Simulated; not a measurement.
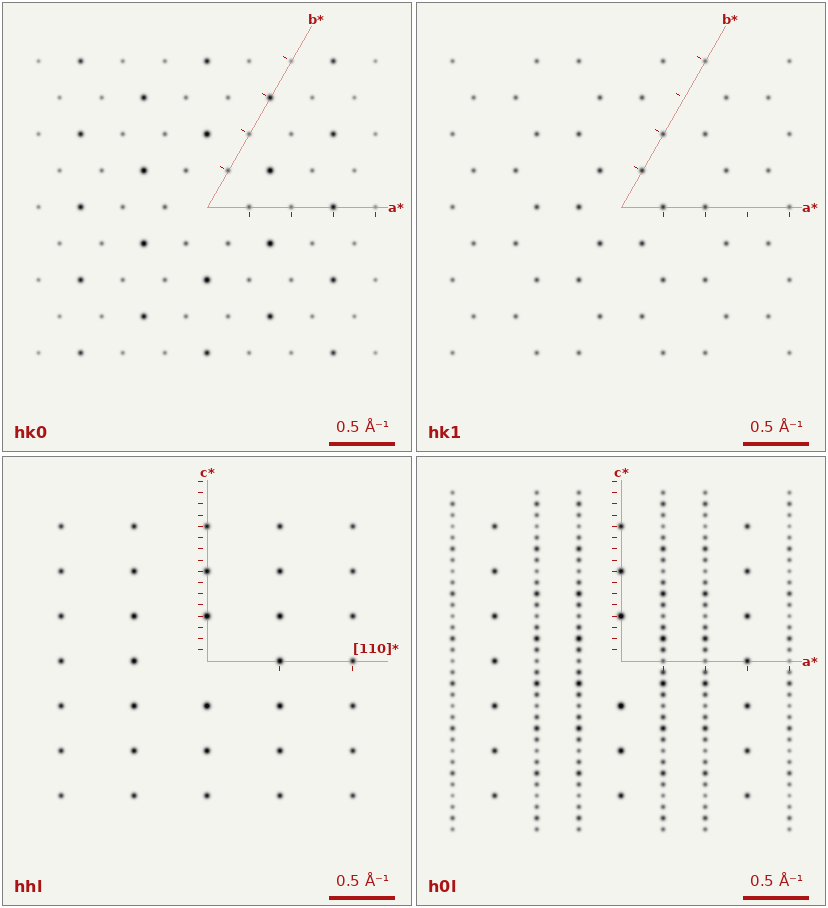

Four undistorted layers of reciprocal space, calculated for a single crystal (X-rays, kinematic |F|², B = 0.5 Å²). Tick marks count the reciprocal lattice steps of the conventional cell along each axis.

The compound is Cm. Structure: the end point of a relaxation at fixed volume with DFT PBE, spin-orbit coupling, plane waves, PAW.

Read the reciprocal cell and give the direct cell.

Answer. a* = 0.329, b* = 0.329, c* = 0.088 Å⁻¹, γ* = 60°; the cell is hexagonal with a = 3.51 Å, c = 11.42 Å (hexagonal axes).

Which reflection conditions do the layers show?

Answer. Reflections are present only under these conditions. hkl: no condition; hk0: no condition; h0l: no condition; hhl: l = 2n; 00l: l = 2n. The lattice is primitive (P). Further gaps, such as 0 3 1, 3 0 1, 3 0 3, come from atoms on special positions, not from the group's general conditions. A few very weak reflections are below the display threshold.

Which space groups fit?

Answer. The intensities have Laue symmetry 6/mmm (the hk0 layer shows 6mm, hk1 shows 6mm). With these conditions the candidates are P6_3mc (No. 186), P-62c (No. 190), P6_3/mmc (No. 194). Diffraction geometry alone does not choose among them; the structure has P6_3/mmc.

A run of the PBE fixed-volume relaxation with spin-orbit coupling behind this (4 atoms in its input) took 1.7 min of wall time on 8 threads of Intel Xeon Platinum 8259CL (Skylake/Cascade Lake), with a peak memory of 3.2 GiB. The host was shared, so the time is rough. The program was a development build.
